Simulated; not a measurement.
**Two runs on B3P2**

System: B3P2, multiplicity 4.
Method of the first run: UKS PBE-D4/def2-SVP.

The geometry: PBE-D4/def2-SVP start. Text and figures count atoms from 1; the logs count them from 0 in places.

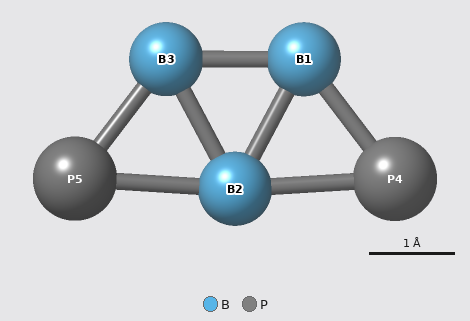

Fig. 1: The starting structure (ball-and-stick view, seen on its broad side; atoms are numbered from 1 in the order of the input).

Input file, the first run:
```yaml
crystal:
  periodic: [false, false, false]
  atoms:
    - {symbol: B, position_ang: [0.667339, 0.989388, -0.013893]}
    - {symbol: B, position_ang: [0.102308, -0.651825, -0.028351]}
    - {symbol: B, position_ang: [-0.937681, 0.733023, 0.088719]}
    - {symbol: P, position_ang: [1.949370, -0.237348, -0.142390]}
    - {symbol: P, position_ang: [-1.781337, -0.833237, 0.095915]}
basis:
  gaussian: {orbitals: def2-SVP}
magnetization: {spin_polarized: true, initial_magnetization: 3}
hamiltonian: {xc: pbe, dispersion: d4}
scf: {lower_state_search: "off"}
output: {orbitals: {seedname: orbitals}}
relax: {f_tol: 0.02, max_steps: 100}
```

Launched with:
```bash
dft run in.yaml --threads 4 --pin off --events-out ev --progress --plain --max-ram 4787MiB
```

Hardware: 4 threads of Arm Neoverse V1, 23 GiB of memory available, shared host.

Output, shortened to warnings, some set-up lines, iterations and results (the first run):
```
[...]
mean field evaluation 1: about -20571.6013 eV, gradient 4.0e1 eV
mean field evaluation 2: about -20506.1547 eV, gradient 9.5e1 eV
mean field evaluation 4: about -20579.0953 eV, gradient 2.3e1 eV
mean field evaluation 8: about -20582.7963 eV, gradient 1.4e-1 eV
mean field evaluation 16: about -20582.7719 eV, gradient 5.2e-4 eV
[... 11 lines ...]
relax step  10: F+E_penalty+E_count = -20583.27727112 eV  Δ(F+E_penalty+E_count) = -1.023e-4 eV  max|allowed force component| = 2.053e-2 eV/Å  Δτ_max = 0.0196 Å  (21 SCF …
relax step  11: F+E_penalty+E_count = -20583.27718127 eV  Δ(F+E_penalty+E_count) = +8.985e-5 eV  max|allowed force component| = 1.986e-2 eV/Å  Δτ_max = 0.0333 Å  (21 SCF …
mean field evaluation 96: about -20583.0826 eV, gradient 1.6e-6 eV
relax step  12: F+E_penalty+E_count = -20583.27725869 eV  Δ(F+E_penalty+E_count) = +1.244e-5 eV  max|allowed force component| = 3.265e-2 eV/Å  Δτ_max = 0.0118 Å  (22 SCF …
relax step  13: F+E_penalty+E_count = -20583.27732814 eV  Δ(F+E_penalty+E_count) = -5.702e-5 eV  max|allowed force component| = 8.011e-3 eV/Å  Δτ_max = 0.0058 Å  (22 SCF …
Total energy: -20583.27735612 eV, -756.4214909910 hartree
Atom 0 at     0.617925     1.048302    -0.062745 Å, force     0.007385     0.003254    -0.002288 eV/Å
Atom 1 at     0.100078    -0.637643    -0.027699 Å, force     0.000412    -0.002474    -0.000114 eV/Å
Atom 2 at    -0.907998     0.799869     0.143036 Å, force    -0.008011     0.000598     0.002456 eV/Å
Atom 3 at     1.936245    -0.312148    -0.121296 Å, force     0.003173    -0.000240     0.000367 eV/Å
Atom 4 at    -1.746251    -0.898378     0.068705 Å, force    -0.002959    -0.001136    -0.000421 eV/Å
Dipole moment:     0.006441    -0.041034    -0.001783 e Å
Checks for a lower state left out: stability, starts, cluster_reference, orbital_swaps, neighbouring_geometries, increment
```

For the second run the input was changed thus:
```diff
-magnetization: {spin_polarized: true, initial_magnetization: 3}
+total_charge: 1
```

What does this change do to the results?

The two differ by one electron: with each relaxed, removing it changes the energy by 7.08 eV. The HOMO goes from −4.29 to −11.85 eV. The LUMO goes from −5.25 to −11.27 eV. Where the LUMO lies below the HOMO, the two belong to different spins, or the levels aren't filled from the bottom. On the same kind of shared host the second run took about 0.53 times as long.

Output, shortened to warnings, some set-up lines, iterations and results (the second run):
```
[...]
mean field evaluation 1: about -20560.3314 eV, gradient 6.4e1 eV
mean field evaluation 2: about -20488.1149 eV, gradient 1.5e2 eV
mean field evaluation 4: about -20571.5653 eV, gradient 3.4e1 eV
mean field evaluation 8: about -20575.6899 eV, gradient 5.5e0 eV
mean field evaluation 16: about -20575.7873 eV, gradient 2.6e-1 eV
[... 6 lines ...]
relax step   6: F+E_penalty+E_count = -20576.19758829 eV  Δ(F+E_penalty+E_count) = -7.407e-3 eV  max|allowed force component| = 1.146e-1 eV/Å  Δτ_max = 0.0163 Å  (22 SCF …
mean field evaluation 64: about -20576.0380 eV, gradient 4.5e-2 eV
relax step   7: F+E_penalty+E_count = -20576.18895788 eV  Δ(F+E_penalty+E_count) = +8.630e-3 eV  max|allowed force component| = 1.651e-1 eV/Å  Δτ_max = 0.0445 Å  (21 SCF …
relax step   8: F+E_penalty+E_count = -20576.19846864 eV  Δ(F+E_penalty+E_count) = -8.804e-4 eV  max|allowed force component| = 3.301e-2 eV/Å  Δτ_max = 0.0070 Å  (23 SCF …
relax step   9: F+E_penalty+E_count = -20576.19851379 eV  Δ(F+E_penalty+E_count) = -4.515e-5 eV  max|allowed force component| = 5.521e-3 eV/Å  Δτ_max = 0.0015 Å  (16 SCF …
Total energy: -20576.19854410 eV, -756.1613494474 hartree
Atom 0 at     0.613473     1.009626    -0.234885 Å, force     0.005521    -0.003888    -0.000447 eV/Å
Atom 1 at     0.112783    -0.719264    -0.031584 Å, force     0.002776    -0.001457     0.000549 eV/Å
Atom 2 at    -0.889425     0.749722     0.311294 Å, force    -0.004091    -0.001359     0.001070 eV/Å
Atom 3 at     1.907270    -0.232899    -0.035874 Å, force    -0.002941     0.004177    -0.000937 eV/Å
Atom 4 at    -1.744103    -0.807183    -0.008950 Å, force    -0.001266     0.002528    -0.000235 eV/Å
Dipole moment:    -0.023396     0.149636     0.006484 e Å
Checks for a lower state left out: stability, starts, cluster_reference, orbital_swaps, neighbouring_geometries, increment
```

The two runs side by side:

| quantity | the first run | the second run |
| --- | --- | --- |
| outcome | converged | converged |
| total energy (hartree) | −756.421491 | −756.161349 |
| HOMO (eV) | −4.29 | −11.85 |
| LUMO (eV) | −5.25 | −11.27 |
| dipole moment (D) | 0.20 | – |
| ⟨S²⟩ | 3.771 | – |
| largest force (eV/Å) | 0.008 | 0.007 |
| basis functions | 78 | 78 |
| wall time (shared host) | 8.5 s | 4.5 s |
